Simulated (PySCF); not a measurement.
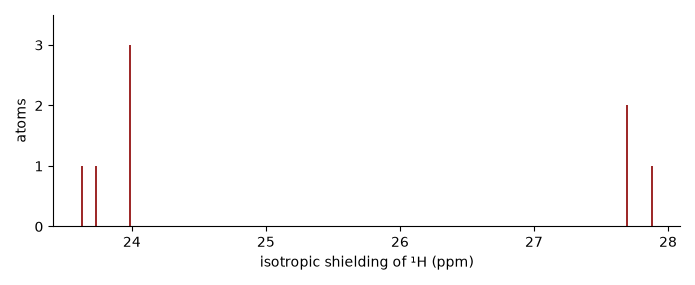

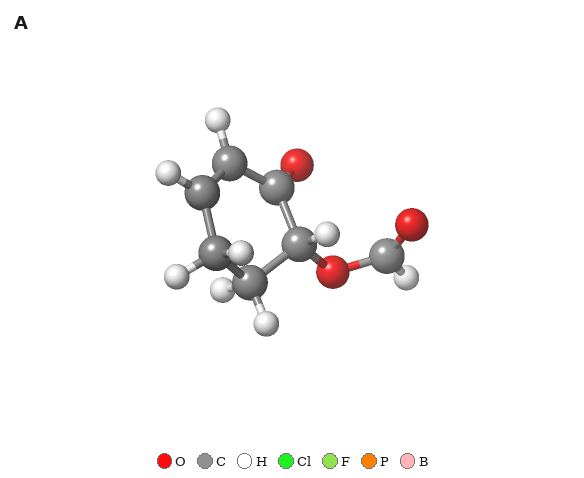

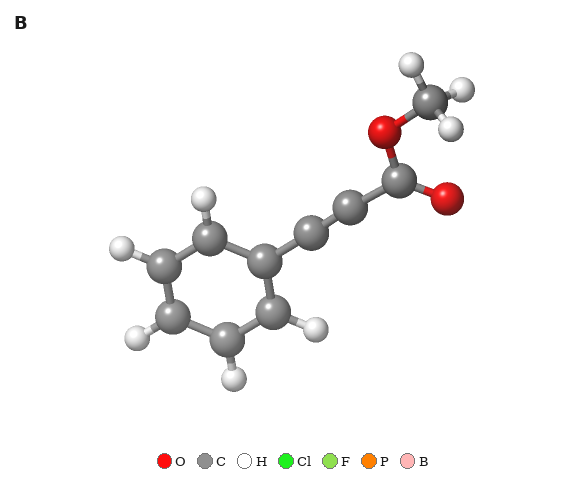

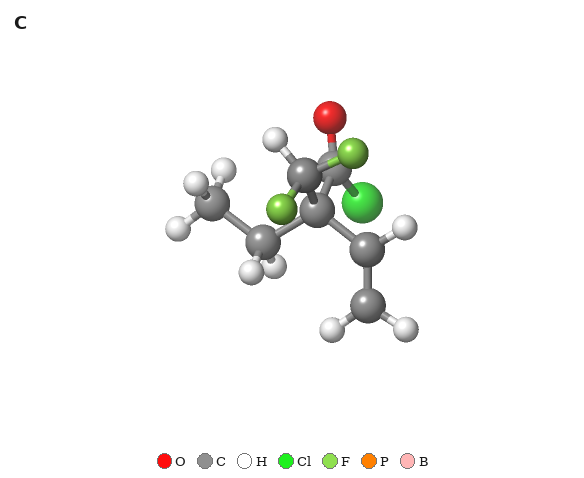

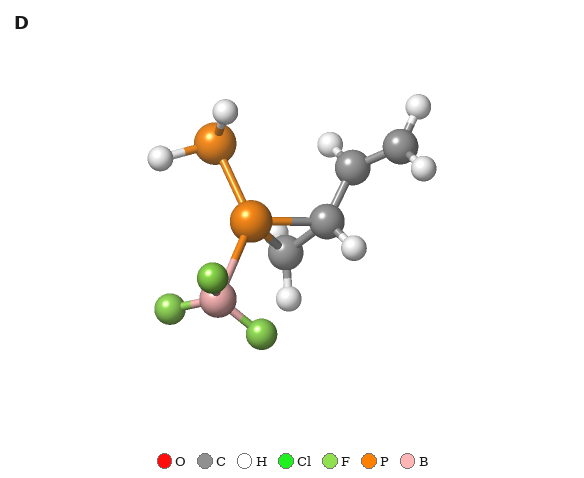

The sticks are computed shieldings of one of the molecules, for one fixed geometry (GFN2-xTB) with near-equal lines merged to their mean. Low shielding means a high chemical shift. Method: GIAO PBE0/pcSseg-1 NMR shielding, non-relativistic, gas phase (PySCF 2.14.0).

Which molecule gives this pattern?

B, `COC(=O)C#Cc1ccccc1`. Its 8 H atoms give lines at 23.63, 23.74, 23.99 (3 atoms), 27.69 (2 atoms), 27.88 ppm.

The geometry is semi-empirical. Around B, P such bond lengths and angles can be off by a tenth of an ångström or more and by several degrees, and values that hang on the shape move with them.

Run times: 4 timed runs behind this (PBE0/pcSseg-1 NMR shielding; inputs of 18 to 20 atoms) took 39 to 71 s of wall time each, on one thread of Arm Neoverse V1. The hosts were shared, so the times are rough.
